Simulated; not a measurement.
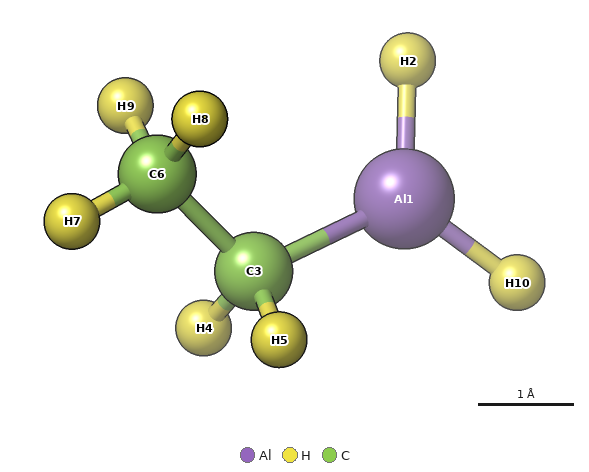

Figure 1. The input geometry (ball-and-stick view, seen at a tilt; atoms are numbered from 1 in the order of the input). Sticks mark near contacts.

# Molecular dynamics of C₂H₇Al (part 1 of 6)

C₂H₇Al, computed with RKS B3LYP/STO-3G.

It belongs to a series of runs on one base structure; here: dynamics from the start. Figures and captions count atoms from 1; the log counts them from 0 in places.

**Log**
```
Engine: dft, aarch64-unknown-linux-gnu
Functional definition: B3LYP
  parameter a0 = 0.2
  parameter ax = 0.72
  parameter ac = 0.81
  exchange = (1 - a0 - ax)*slater_x + ax*b88_x + a0*exact_x
  correlation = (1 - ac)*vwn_rpa_c + ac*lyp_c
359 factors; integrals over basis functions are off by at most 1.3e-5 eV
mean field evaluation 1: about -8679.2964 eV, gradient 1.8e1 eV
mean field evaluation 2: about -8679.9424 eV, gradient 1.2e1 eV
mean field evaluation 4: about -8680.3594 eV, gradient 1.6e-1 eV
mean field evaluation 8: about -8680.2979 eV, gradient 1.5e-2 eV
mean field -8680.29793032 eV, -318.9950652221 hartree, gradient 4.2e-5 eV, S^2 0.000000; 0 other end points of the search recorded, 0 dependent functions left out
the calculation of the forces begins
reference -8680.29811135 eV, -318.9950718747 hartree; 16, 16 occupied and 10, 10 virtual orbitals, 359 factors
md step     0: t =     0.00 fs  T =  1500.0 K  F+E_penalty+E_count = -8680.29793032 eV  E_kin = 1.551120 eV  conserved = -8678.74681034 eV  (19 SCF iters)
these checks for a lower state are left out or cut short: starts, cluster_reference, orbital_swaps, neighbouring_geometries, increment
359 factors; integrals over basis functions are off by at most 1.3e-5 eV
mean field evaluation 16: about -8680.2722 eV, gradient 6.8e-5 eV
mean field -8680.27218494 eV, -318.9941190966 hartree, gradient 4.5e-6 eV, S^2 0.000000; 0 other end points of the search recorded, 0 dependent functions left out
the calculation of the forces begins
reference -8680.27236623 eV, -318.9941257591 hartree; 16, 16 occupied and 10, 10 virtual orbitals, 359 factors
md step     1: t =     0.50 fs  T =  1475.3 K  F+E_penalty+E_count = -8680.27218494 eV  E_kin = 1.525625 eV  conserved = -8678.74656036 eV  (24 SCF iters)
[... from here on the SCF iterations and repeated set-up lines of each step are left out, up to the last step ...]
md step     2: t =     1.00 fs  T =  1405.6 K  F+E_penalty+E_count = -8680.19937277 eV  E_kin = 1.453476 eV  conserved = -8678.74589648 eV  (24 SCF iters)
md step     3: t =     1.50 fs  T =  1300.7 K  F+E_penalty+E_count = -8680.08992801 eV  E_kin = 1.345026 eV  conserved = -8678.74490239 eV  (24 SCF iters)
md step     4: t =     2.00 fs  T =  1175.6 K  F+E_penalty+E_count = -8679.95942266 eV  E_kin = 1.215658 eV  conserved = -8678.74376514 eV  (24 SCF iters)
md step     5: t =     2.50 fs  T =  1047.2 K  F+E_penalty+E_count = -8679.82560318 eV  E_kin = 1.082858 eV  conserved = -8678.74274539 eV  (24 SCF iters)
md step     6: t =     3.00 fs  T =   930.5 K  F+E_penalty+E_count = -8679.70435111 eV  E_kin = 0.962261 eV  conserved = -8678.74209052 eV  (23 SCF iters)
md step     7: t =     3.50 fs  T =   835.5 K  F+E_penalty+E_count = -8679.60591002 eV  E_kin = 0.863989 eV  conserved = -8678.74192110 eV  (23 SCF iters)
md step     8: t =     4.00 fs  T =   764.8 K  F+E_penalty+E_count = -8679.53304328 eV  E_kin = 0.790872 eV  conserved = -8678.74217100 eV  (24 SCF iters)
md step     9: t =     4.50 fs  T =   715.0 K  F+E_penalty+E_count = -8679.48196907 eV  E_kin = 0.739333 eV  conserved = -8678.74263565 eV  (24 SCF iters)
md step    10: t =     5.00 fs  T =   679.2 K  F+E_penalty+E_count = -8679.44540541 eV  E_kin = 0.702321 eV  conserved = -8678.74308471 eV  (24 SCF iters)
md step    11: t =     5.50 fs  T =   650.5 K  F+E_penalty+E_count = -8679.41606969 eV  E_kin = 0.672707 eV  conserved = -8678.74336285 eV  (24 SCF iters)
md step    12: t =     6.00 fs  T =   624.4 K  F+E_penalty+E_count = -8679.38913629 eV  E_kin = 0.645713 eV  conserved = -8678.74342311 eV  (24 SCF iters)
md step    13: t =     6.50 fs  T =   599.4 K  F+E_penalty+E_count = -8679.36309334 eV  E_kin = 0.619791 eV  conserved = -8678.74330275 eV  (24 SCF iters)
md step    14: t =     7.00 fs  T =   576.6 K  F+E_penalty+E_count = -8679.33929476 eV  E_kin = 0.596216 eV  conserved = -8678.74307885 eV  (24 SCF iters)
md step    15: t =     7.50 fs  T =   559.0 K  F+E_penalty+E_count = -8679.32084203 eV  E_kin = 0.578009 eV  conserved = -8678.74283283 eV  (24 SCF iters)
md step    16: t =     8.00 fs  T =   550.0 K  F+E_penalty+E_count = -8679.31133925 eV  E_kin = 0.568706 eV  conserved = -8678.74263341 eV  (21 SCF iters)
md step    17: t =     8.50 fs  T =   552.5 K  F+E_penalty+E_count = -8679.31381756 eV  E_kin = 0.571289 eV  conserved = -8678.74252854 eV  (24 SCF iters)
md step    18: t =     9.00 fs  T =   568.0 K  F+E_penalty+E_count = -8679.32994560 eV  E_kin = 0.587397 eV  conserved = -8678.74254862 eV  (24 SCF iters)
md step    19: t =     9.50 fs  T =   596.5 K  F+E_penalty+E_count = -8679.35953474 eV  E_kin = 0.616830 eV  conserved = -8678.74270509 eV  (24 SCF iters)
md step    20: t =    10.00 fs  T =   635.7 K  F+E_penalty+E_count = -8679.40035410 eV  E_kin = 0.657367 eV  conserved = -8678.74298729 eV  (24 SCF iters)
md step    21: t =    10.50 fs  T =   681.7 K  F+E_penalty+E_count = -8679.44828670 eV  E_kin = 0.704924 eV  conserved = -8678.74336281 eV  (24 SCF iters)
md step    22: t =    11.00 fs  T =   729.2 K  F+E_penalty+E_count = -8679.49784175 eV  E_kin = 0.754064 eV  conserved = -8678.74377742 eV  (24 SCF iters)
md step    23: t =    11.50 fs  T =   772.5 K  F+E_penalty+E_count = -8679.54299747 eV  E_kin = 0.798835 eV  conserved = -8678.74416290 eV  (23 SCF iters)
md step    24: t =    12.00 fs  T =   806.3 K  F+E_penalty+E_count = -8679.57825095 eV  E_kin = 0.833799 eV  conserved = -8678.74445156 eV  (24 SCF iters)
md step    25: t =    12.50 fs  T =   826.9 K  F+E_penalty+E_count = -8679.59965632 eV  E_kin = 0.855064 eV  conserved = -8678.74459196 eV  (24 SCF iters)
md step    26: t =    13.00 fs  T =   832.7 K  F+E_penalty+E_count = -8679.60560152 eV  E_kin = 0.861037 eV  conserved = -8678.74456411 eV  (24 SCF iters)
md step    27: t =    13.50 fs  T =   824.6 K  F+E_penalty+E_count = -8679.59711761 eV  E_kin = 0.852737 eV  conserved = -8678.74438054 eV  (24 SCF iters)
md step    28: t =    14.00 fs  T =   806.1 K  F+E_penalty+E_count = -8679.57768245 eV  E_kin = 0.833604 eV  conserved = -8678.74407821 eV  (24 SCF iters)
md step    29: t =    14.50 fs  T =   782.3 K  F+E_penalty+E_count = -8679.55264871 eV  E_kin = 0.808946 eV  conserved = -8678.74370240 eV  (24 SCF iters)
md step    30: t =    15.00 fs  T =   759.3 K  F+E_penalty+E_count = -8679.52850737 eV  E_kin = 0.785207 eV  conserved = -8678.74330061 eV  (24 SCF iters)
md step    31: t =    15.50 fs  T =   743.8 K  F+E_penalty+E_count = -8679.51206137 eV  E_kin = 0.769126 eV  conserved = -8678.74293503 eV  (24 SCF iters)
md step    32: t =    16.00 fs  T =   741.4 K  F+E_penalty+E_count = -8679.50934654 eV  E_kin = 0.766648 eV  conserved = -8678.74269806 eV  (24 SCF iters)
md step    33: t =    16.50 fs  T =   755.7 K  F+E_penalty+E_count = -8679.52412847 eV  E_kin = 0.781430 eV  conserved = -8678.74269817 eV  (24 SCF iters)
md step    34: t =    17.00 fs  T =   786.4 K  F+E_penalty+E_count = -8679.55624916 eV  E_kin = 0.813249 eV  conserved = -8678.74300059 eV  (21 SCF iters)
md step    35: t =    17.50 fs  T =   828.9 K  F+E_penalty+E_count = -8679.60070280 eV  E_kin = 0.857140 eV  conserved = -8678.74356299 eV  (23 SCF iters)
md step    36: t =    18.00 fs  T =   874.3 K  F+E_penalty+E_count = -8679.64834858 eV  E_kin = 0.904120 eV  conserved = -8678.74422854 eV  (23 SCF iters)
md step    37: t =    18.50 fs  T =   912.4 K  F+E_penalty+E_count = -8679.68832402 eV  E_kin = 0.943528 eV  conserved = -8678.74479629 eV  (24 SCF iters)
md step    38: t =    19.00 fs  T =   934.2 K  F+E_penalty+E_count = -8679.71114102 eV  E_kin = 0.966027 eV  conserved = -8678.74511393 eV  (24 SCF iters)
md step    39: t =    19.50 fs  T =   934.1 K  F+E_penalty+E_count = -8679.71110288 eV  E_kin = 0.965976 eV  conserved = -8678.74512689 eV  (24 SCF iters)
md step    40: t =    20.00 fs  T =   911.3 K  F+E_penalty+E_count = -8679.68726094 eV  E_kin = 0.942390 eV  conserved = -8678.74487085 eV  (24 SCF iters)
md step    41: t =    20.50 fs  T =   868.9 K  F+E_penalty+E_count = -8679.64298332 eV  E_kin = 0.898555 eV  conserved = -8678.74442856 eV  (24 SCF iters)
md step    42: t =    21.00 fs  T =   813.1 K  F+E_penalty+E_count = -8679.58473012 eV  E_kin = 0.840836 eV  conserved = -8678.74389435 eV  (23 SCF iters)
md step    43: t =    21.50 fs  T =   751.7 K  F+E_penalty+E_count = -8679.52061434 eV  E_kin = 0.777266 eV  conserved = -8678.74334806 eV  (23 SCF iters)
md step    44: t =    22.00 fs  T =   692.6 K  F+E_penalty+E_count = -8679.45910691 eV  E_kin = 0.716253 eV  conserved = -8678.74285392 eV  (23 SCF iters)
md step    45: t =    22.50 fs  T =   643.6 K  F+E_penalty+E_count = -8679.40796810 eV  E_kin = 0.665506 eV  conserved = -8678.74246251 eV  (23 SCF iters)
md step    46: t =    23.00 fs  T =   610.4 K  F+E_penalty+E_count = -8679.37339047 eV  E_kin = 0.631178 eV  conserved = -8678.74221264 eV  (23 SCF iters)
md step    47: t =    23.50 fs  T =   596.9 K  F+E_penalty+E_count = -8679.35934158 eV  E_kin = 0.617212 eV  conserved = -8678.74212993 eV  (24 SCF iters)
md step    48: t =    24.00 fs  T =   604.3 K  F+E_penalty+E_count = -8679.36714904 eV  E_kin = 0.624931 eV  conserved = -8678.74221854 eV  (24 SCF iters)
md step    49: t =    24.50 fs  T =   631.4 K  F+E_penalty+E_count = -8679.39541443 eV  E_kin = 0.652952 eV  conserved = -8678.74246197 eV  (23 SCF iters)
md step    50: t =    25.00 fs  T =   674.5 K  F+E_penalty+E_count = -8679.44027769 eV  E_kin = 0.697454 eV  conserved = -8678.74282377 eV  (23 SCF iters)
md step    51: t =    25.50 fs  T =   727.9 K  F+E_penalty+E_count = -8679.49598548 eV  E_kin = 0.752727 eV  conserved = -8678.74325891 eV  (23 SCF iters)
md step    52: t =    26.00 fs  T =   785.1 K  F+E_penalty+E_count = -8679.55561740 eV  E_kin = 0.811897 eV  conserved = -8678.74372037 eV  (22 SCF iters)
md step    53: t =    26.50 fs  T =   839.1 K  F+E_penalty+E_count = -8679.61183903 eV  E_kin = 0.867672 eV  conserved = -8678.74416747 eV  (24 SCF iters)
md step    54: t =    27.00 fs  T =   882.9 K  F+E_penalty+E_count = -8679.65759592 eV  E_kin = 0.913035 eV  conserved = -8678.74456111 eV  (24 SCF iters)
md step    55: t =    27.50 fs  T =   910.9 K  F+E_penalty+E_count = -8679.68678166 eV  E_kin = 0.941924 eV  conserved = -8678.74485761 eV  (24 SCF iters)
md step    56: t =    28.00 fs  T =   918.6 K  F+E_penalty+E_count = -8679.69495559 eV  E_kin = 0.949948 eV  conserved = -8678.74500751 eV  (24 SCF iters)
md step    57: t =    28.50 fs  T =   904.3 K  F+E_penalty+E_count = -8679.68012451 eV  E_kin = 0.935161 eV  conserved = -8678.74496328 eV  (24 SCF iters)
md step    58: t =    29.00 fs  T =   869.1 K  F+E_penalty+E_count = -8679.64343507 eV  E_kin = 0.898731 eV  conserved = -8678.74470367 eV  (24 SCF iters)
md step    59: t =    29.50 fs  T =   817.3 K  F+E_penalty+E_count = -8679.58941660 eV  E_kin = 0.845154 eV  conserved = -8678.74426310 eV  (24 SCF iters)
md step    60: t =    30.00 fs  T =   755.9 K  F+E_penalty+E_count = -8679.52537428 eV  E_kin = 0.781636 eV  conserved = -8678.74373852 eV  (24 SCF iters)
md step    61: t =    30.50 fs  T =   693.0 K  F+E_penalty+E_count = -8679.45984432 eV  E_kin = 0.716584 eV  conserved = -8678.74326031 eV  (24 SCF iters)
md step    62: t =    31.00 fs  T =   636.0 K  F+E_penalty+E_count = -8679.40058541 eV  E_kin = 0.657656 eV  conserved = -8678.74292975 eV  (24 SCF iters)
md step    63: t =    31.50 fs  T =   590.1 K  F+E_penalty+E_count = -8679.35302036 eV  E_kin = 0.610252 eV  conserved = -8678.74276829 eV  (24 SCF iters)
md step    64: t =    32.00 fs  T =   558.1 K  F+E_penalty+E_count = -8679.31985655 eV  E_kin = 0.577134 eV  conserved = -8678.74272261 eV  (24 SCF iters)
md step    65: t =    32.50 fs  T =   540.7 K  F+E_penalty+E_count = -8679.30183151 eV  E_kin = 0.559112 eV  conserved = -8678.74271944 eV  (24 SCF iters)
md step    66: t =    33.00 fs  T =   537.8 K  F+E_penalty+E_count = -8679.29880730 eV  E_kin = 0.556085 eV  conserved = -8678.74272242 eV  (23 SCF iters)
md step    67: t =    33.50 fs  T =   548.9 K  F+E_penalty+E_count = -8679.31038735 eV  E_kin = 0.567642 eV  conserved = -8678.74274553 eV  (24 SCF iters)
md step    68: t =    34.00 fs  T =   573.4 K  F+E_penalty+E_count = -8679.33581623 eV  E_kin = 0.592992 eV  conserved = -8678.74282441 eV  (24 SCF iters)
md step    69: t =    34.50 fs  T =   609.8 K  F+E_penalty+E_count = -8679.37353788 eV  E_kin = 0.630560 eV  conserved = -8678.74297769 eV  (24 SCF iters)
md step    70: t =    35.00 fs  T =   655.4 K  F+E_penalty+E_count = -8679.42095603 eV  E_kin = 0.677767 eV  conserved = -8678.74318915 eV  (24 SCF iters)
md step    71: t =    35.50 fs  T =   707.1 K  F+E_penalty+E_count = -8679.47466213 eV  E_kin = 0.731244 eV  conserved = -8678.74341825 eV  (21 SCF iters)
md step    72: t =    36.00 fs  T =   761.4 K  F+E_penalty+E_count = -8679.53100217 eV  E_kin = 0.787378 eV  conserved = -8678.74362385 eV  (24 SCF iters)
md step    73: t =    36.50 fs  T =   815.1 K  F+E_penalty+E_count = -8679.58665667 eV  E_kin = 0.842874 eV  conserved = -8678.74378285 eV  (25 SCF iters)
md step    74: t =    37.00 fs  T =   865.6 K  F+E_penalty+E_count = -8679.63897450 eV  E_kin = 0.895081 eV  conserved = -8678.74389312 eV  (24 SCF iters)
md step    75: t =    37.50 fs  T =   911.0 K  F+E_penalty+E_count = -8679.68601126 eV  E_kin = 0.942047 eV  conserved = -8678.74396469 eV  (24 SCF iters)
md step    76: t =    38.00 fs  T =   950.0 K  F+E_penalty+E_count = -8679.72639026 eV  E_kin = 0.982380 eV  conserved = -8678.74401030 eV  (24 SCF iters)
md step    77: t =    38.50 fs  T =   981.6 K  F+E_penalty+E_count = -8679.75912893 eV  E_kin = 1.015090 eV  conserved = -8678.74403934 eV  (23 SCF iters)
md step    78: t =    39.00 fs  T =  1005.2 K  F+E_penalty+E_count = -8679.78350425 eV  E_kin = 1.039444 eV  conserved = -8678.74406015 eV  (24 SCF iters)
md step    79: t =    39.50 fs  T =  1020.1 K  F+E_penalty+E_count = -8679.79893421 eV  E_kin = 1.054852 eV  conserved = -8678.74408262 eV  (24 SCF iters)
md step    80: t =    40.00 fs  T =  1025.8 K  F+E_penalty+E_count = -8679.80483859 eV  E_kin = 1.060720 eV  conserved = -8678.74411864 eV  (24 SCF iters)
md step    81: t =    40.50 fs  T =  1021.5 K  F+E_penalty+E_count = -8679.80049061 eV  E_kin = 1.056316 eV  conserved = -8678.74417415 eV  (23 SCF iters)
md step    82: t =    41.00 fs  T =  1006.4 K  F+E_penalty+E_count = -8679.78495830 eV  E_kin = 1.040718 eV  conserved = -8678.74424061 eV  (23 SCF iters)
md step    83: t =    41.50 fs  T =   979.6 K  F+E_penalty+E_count = -8679.75725899 eV  E_kin = 1.012970 eV  conserved = -8678.74428919 eV  (23 SCF iters)
md step    84: t =    42.00 fs  T =   940.5 K  F+E_penalty+E_count = -8679.71680323 eV  E_kin = 0.972527 eV  conserved = -8678.74427607 eV  (23 SCF iters)
md step    85: t =    42.50 fs  T =   889.6 K  F+E_penalty+E_count = -8679.66406396 eV  E_kin = 0.919910 eV  conserved = -8678.74415381 eV  (23 SCF iters)
md step    86: t =    43.00 fs  T =   829.1 K  F+E_penalty+E_count = -8679.60126715 eV  E_kin = 0.857373 eV  conserved = -8678.74389410 eV  (23 SCF iters)
md step    87: t =    43.50 fs  T =   763.3 K  F+E_penalty+E_count = -8679.53278387 eV  E_kin = 0.789277 eV  conserved = -8678.74350690 eV  (23 SCF iters)
md step    88: t =    44.00 fs  T =   698.1 K  F+E_penalty+E_count = -8679.46493852 eV  E_kin = 0.721891 eV  conserved = -8678.74304781 eV  (23 SCF iters)
md step    89: t =    44.50 fs  T =   640.7 K  F+E_penalty+E_count = -8679.40512971 eV  E_kin = 0.662523 eV  conserved = -8678.74260624 eV  (20 SCF iters)
md step    90: t =    45.00 fs  T =   597.8 K  F+E_penalty+E_count = -8679.36044579 eV  E_kin = 0.618170 eV  conserved = -8678.74227627 eV  (24 SCF iters)
md step    91: t =    45.50 fs  T =   574.5 K  F+E_penalty+E_count = -8679.33619982 eV  E_kin = 0.594071 eV  conserved = -8678.74212911 eV  (24 SCF iters)
md step    92: t =    46.00 fs  T =   573.1 K  F+E_penalty+E_count = -8679.33482230 eV  E_kin = 0.592627 eV  conserved = -8678.74219524 eV  (24 SCF iters)
md step    93: t =    46.50 fs  T =   592.7 K  F+E_penalty+E_count = -8679.35536954 eV  E_kin = 0.612903 eV  conserved = -8678.74246616 eV  (24 SCF iters)
md step    94: t =    47.00 fs  T =   629.3 K  F+E_penalty+E_count = -8679.39365166 eV  E_kin = 0.650750 eV  conserved = -8678.74290211 eV  (24 SCF iters)
md step    95: t =    47.50 fs  T =   676.4 K  F+E_penalty+E_count = -8679.44287453 eV  E_kin = 0.699437 eV  conserved = -8678.74343779 eV  (24 SCF iters)
md step    96: t =    48.00 fs  T =   726.0 K  F+E_penalty+E_count = -8679.49469553 eV  E_kin = 0.750710 eV  conserved = -8678.74398559 eV  (24 SCF iters)
md step    97: t =    48.50 fs  T =   769.9 K  F+E_penalty+E_count = -8679.54059616 eV  E_kin = 0.796143 eV  conserved = -8678.74445341 eV  (24 SCF iters)
md step    98: t =    49.00 fs  T =   801.3 K  F+E_penalty+E_count = -8679.57334932 eV  E_kin = 0.828591 eV  conserved = -8678.74475858 eV  (24 SCF iters)
md step    99: t =    49.50 fs  T =   815.7 K  F+E_penalty+E_count = -8679.58830000 eV  E_kin = 0.843450 eV  conserved = -8678.74484983 eV  (24 SCF iters)
md step   100: t =    50.00 fs  T =   811.8 K  F+E_penalty+E_count = -8679.58416427 eV  E_kin = 0.839449 eV  conserved = -8678.74471575 eV  (24 SCF iters)
md step   101: t =    50.50 fs  T =   791.8 K  F+E_penalty+E_count = -8679.56320424 eV  E_kin = 0.818820 eV  conserved = -8678.74438439 eV  (24 SCF iters)
md step   102: t =    51.00 fs  T =   760.9 K  F+E_penalty+E_count = -8679.53078230 eV  E_kin = 0.786867 eV  conserved = -8678.74391554 eV  (24 SCF iters)
md step   103: t =    51.50 fs  T =   726.2 K  F+E_penalty+E_count = -8679.49439468 eV  E_kin = 0.751000 eV  conserved = -8678.74339457 eV  (24 SCF iters)
md step   104: t =    52.00 fs  T =   695.7 K  F+E_penalty+E_count = -8679.46230788 eV  E_kin = 0.719387 eV  conserved = -8678.74292135 eV  (24 SCF iters)
md step   105: t =    52.50 fs  T =   676.3 K  F+E_penalty+E_count = -8679.44197935 eV  E_kin = 0.699386 eV  conserved = -8678.74259380 eV  (24 SCF iters)
md step   106: t =    53.00 fs  T =   673.1 K  F+E_penalty+E_count = -8679.43853487 eV  E_kin = 0.696052 eV  conserved = -8678.74248331 eV  (21 SCF iters)
md step   107: t =    53.50 fs  T =   687.6 K  F+E_penalty+E_count = -8679.45366439 eV  E_kin = 0.711051 eV  conserved = -8678.74261320 eV  (24 SCF iters)
md step   108: t =    54.00 fs  T =   717.8 K  F+E_penalty+E_count = -8679.48525826 eV  E_kin = 0.742308 eV  conserved = -8678.74295036 eV  (23 SCF iters)
md step   109: t =    54.50 fs  T =   758.6 K  F+E_penalty+E_count = -8679.52791060 eV  E_kin = 0.784495 eV  conserved = -8678.74341543 eV  (24 SCF iters)
md step   110: t =    55.00 fs  T =   802.9 K  F+E_penalty+E_count = -8679.57413824 eV  E_kin = 0.830232 eV  conserved = -8678.74390673 eV  (24 SCF iters)
md step   111: t =    55.50 fs  T =   842.9 K  F+E_penalty+E_count = -8679.61595113 eV  E_kin = 0.871621 eV  conserved = -8678.74432971 eV  (24 SCF iters)
md step   112: t =    56.00 fs  T =   872.0 K  F+E_penalty+E_count = -8679.64634773 eV  E_kin = 0.901732 eV  conserved = -8678.74461583 eV  (24 SCF iters)
md step   113: t =    56.50 fs  T =   885.5 K  F+E_penalty+E_count = -8679.66042257 eV  E_kin = 0.915691 eV  conserved = -8678.74473165 eV  (24 SCF iters)
md step   114: t =    57.00 fs  T =   881.2 K  F+E_penalty+E_count = -8679.65594596 eV  E_kin = 0.911270 eV  conserved = -8678.74467612 eV  (24 SCF iters)
md step   115: t =    57.50 fs  T =   859.7 K  F+E_penalty+E_count = -8679.63344638 eV  E_kin = 0.888977 eV  conserved = -8678.74446943 eV  (24 SCF iters)
md step   116: t =    58.00 fs  T =   823.7 K  F+E_penalty+E_count = -8679.59593673 eV  E_kin = 0.851793 eV  conserved = -8678.74414327 eV  (24 SCF iters)
md step   117: t =    58.50 fs  T =   778.2 K  F+E_penalty+E_count = -8679.54843695 eV  E_kin = 0.804705 eV  conserved = -8678.74373219 eV  (24 SCF iters)
md step   118: t =    59.00 fs  T =   729.3 K  F+E_penalty+E_count = -8679.49739970 eV  E_kin = 0.754121 eV  conserved = -8678.74327834 eV  (24 SCF iters)
md step   119: t =    59.50 fs  T =   683.9 K  F+E_penalty+E_count = -8679.45001876 eV  E_kin = 0.707187 eV  conserved = -8678.74283138 eV  (23 SCF iters)
md step   120: t =    60.00 fs  T =   648.8 K  F+E_penalty+E_count = -8679.41337454 eV  E_kin = 0.670918 eV  conserved = -8678.74245644 eV  (23 SCF iters)
md step   121: t =    60.50 fs  T =   629.7 K  F+E_penalty+E_count = -8679.39339090 eV  E_kin = 0.651171 eV  conserved = -8678.74221969 eV  (24 SCF iters)
md step   122: t =    61.00 fs  T =   630.1 K  F+E_penalty+E_count = -8679.39379621 eV  E_kin = 0.651625 eV  conserved = -8678.74217167 eV  (23 SCF iters)
md step   123: t =    61.50 fs  T =   650.9 K  F+E_penalty+E_count = -8679.41538521 eV  E_kin = 0.673074 eV  conserved = -8678.74231129 eV  (24 SCF iters)
md step   124: t =    62.00 fs  T =   689.8 K  F+E_penalty+E_count = -8679.45593630 eV  E_kin = 0.713330 eV  conserved = -8678.74260634 eV  (20 SCF iters)
md step   125: t =    62.50 fs  T =   742.5 K  F+E_penalty+E_count = -8679.51075552 eV  E_kin = 0.767763 eV  conserved = -8678.74299248 eV  (24 SCF iters)
md step   126: t =    63.00 fs  T =   802.9 K  F+E_penalty+E_count = -8679.57368537 eV  E_kin = 0.830286 eV  conserved = -8678.74339939 eV  (23 SCF iters)
md step   127: t =    63.50 fs  T =   865.0 K  F+E_penalty+E_count = -8679.63822047 eV  E_kin = 0.894453 eV  conserved = -8678.74376793 eV  (23 SCF iters)
```

Cost: the B3LYP/STO-3G dynamics run behind this (10 atoms in its input) needed 5.4 min on one thread of Arm Neoverse V1, with a peak memory of 0.078 GiB. Command: `dft run input.yaml --threads 1 --pin off --max-ram 2048MiB --backend cpu --events-out ev --progress --plain --runs-dir out`. The host was shared, and the program was a development build.
